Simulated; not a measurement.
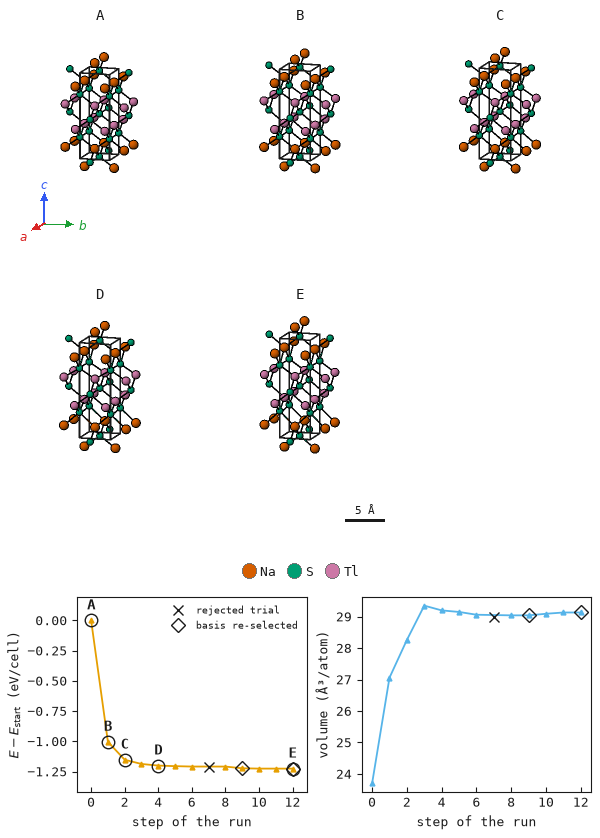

Frames of a relaxation of solid NaTlS$_{2}$ (a generated structure, set up in P-4m2), marked on the history of the run. Style: ball-and-stick. Shown: the cell of the calculation, slightly off an axis.

All numbers below come from an electronic-structure code, DFT, PBEsol, plane waves, PAW. (plane-wave cutoff 420 eV; k-point mesh 6 × 6 × 2; occupations fermi dirac; smearing width 0.03 eV; no spin polarisation; cell and atoms relaxed; force threshold 0.01 eV/Å; at most 120 steps)

Describe the path.

Answer. The largest moves relative to the cell, 0.25 Å, are those of S atoms. Largest moves by element: S 0.25 Å, Na 0.04 Å, Tl 0.01 Å. The drawn cell changes as follows: a = b 4.062 → 4.184 Å (+3.0 %), c 11.490 → 13.316 Å (+15.9 %); the volume changes by +22.9 %. Among the contacts that change: Na–S 2.488 → 2.869 Å, S–Tl 2.488 → 2.679 Å, Na–S 2.488 → 2.646 Å, S–Tl 2.488 → 2.517 Å. Among the angles between lasting bonds that change: Na–S–Na 109.5° → 93.6°, S–Na–S 109.5° → 93.6°, S–Tl–S 109.5° → 102.7°. The space group stays P-4m2 (No. 115). The energy falls by 1.226 eV per cell of the calculation in 9 accepted moves (12 points after the start). Largest force component: 1.3 eV/Å at the start, 0.0076 eV/Å at the end. Pressure: 9.13 GPa at the start and 0.00 GPa at the end. The line search rejected the trial step at point 7 of the run, counted from 0. The SCF was repeated twice at an unchanged geometry on a basis and grid sized afresh for the cell, which shifted the energy by 14.2 meV per cell of the calculation at most. Energy changes below include the shifts from bases selected anew. From step 0 to 1: Tl atoms move most (0.15 Å), volume +14.2 %, energy −1.004 eV per cell of the calculation. From step 1 to 2: S atoms move most (0.14 Å), volume +4.4 %, energy −0.148 eV per cell of the calculation. From step 2 to 4: S atoms move most (0.12 Å), volume +3.3 %, energy −48.2 meV per cell of the calculation. From step 4 to 12: Tl atoms move most (0.03 Å), volume −0.2 %, energy −25.2 meV per cell of the calculation.

```csv
step,"E − E(0), meV/atom","largest force component, eV/Å","pressure, GPa","volume, Å³/atom",note
0,0.00,1.3021,9.13,23.699,
1,-125.49,0.5638,1.52,27.059,
2,-144.05,0.2420,0.41,28.258,
3,-148.40,0.1765,-0.28,29.349,
4,-150.07,0.0605,-0.07,29.198,
5,-150.66,0.0511,-0.01,29.149,
6,-151.07,0.0173,-0.03,29.060,
7,-151.07,0.0283,0.09,28.974,rejected
8,-151.09,0.0013,0.00,29.041,
9,-152.86,0.0026,0.09,29.041,"same geometry, new basis"
10,-153.19,0.0179,0.04,29.091,
11,-153.20,0.0076,0.00,29.131,
12,-153.22,0.0076,0.00,29.131,"same geometry, new basis"
```

Time and hardware: the PBEsol relaxation behind this (8 atoms in its input) took 1.7 min on 4 threads of AMD EPYC (Zen 3), with a peak memory of 0.65 GiB. Launch command: `dft run input.yaml --threads 4 --pin off --max-ram 4608MiB --backend cpu --events-out ev --progress --plain --runs-dir out`. The host was shared, so the time is rough. The program was a development build.
